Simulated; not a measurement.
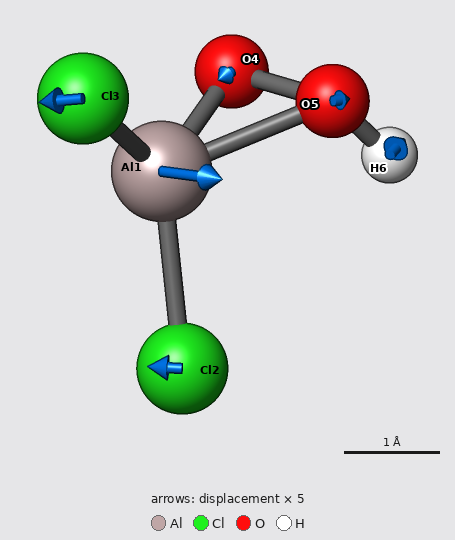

This is a relaxation of AlHO2Cl2. The starting structure is drawn; blue arrows show the displacements, 5 times their true length. The two geometries are superimposed by the best rigid fit.

The picture is a ball-and-stick view, seen from a free direction.

It is one of the separated products of a reaction.

All numbers below come from RKS PBE0-D4/def2-TZVP. (force threshold 0.005 eV/Å; at most 200 steps)

Question: Describe the change and its energy.

Answer: After 5 accepted moves (6 points after the start) the energy has fallen by 0.119 eV. The largest force component goes from 0.79 to 0.0038 eV/Å. The line search rejected the trial step at point 3 of the run, counted from 0. The atom that moves furthest after the best rigid fit is Al1 (0.18 Å). Largest moves by element: Al 0.18 Å, Cl 0.11 Å, H 0.08 Å, O 0.05 Å. Among the contacts that change: Al1–O5 1.956 → 1.902 Å, Al1–Cl3 2.105 → 2.073 Å, Al1–Cl2 2.098 → 2.083 Å, O4–O5 1.485 → 1.494 Å. Bond angles that change, for instance: Cl3–Al1–O5 108.1° → 116.7°, Cl2–Al1–O5 105.6° → 111.1°, Al1–O4–O5 73.8° → 71.1°.

Cost: the PBE0-D4/def2-TZVP relaxation behind this (6 atoms in its input) took 24 s (wall time) on 8 threads of Intel Xeon at 2.5 GHz. The command was `dft run in.yaml --threads 8 --pin off --events-out ev --progress --plain --max-ram 19148MiB`. The host was shared with other jobs. The program was a development build.
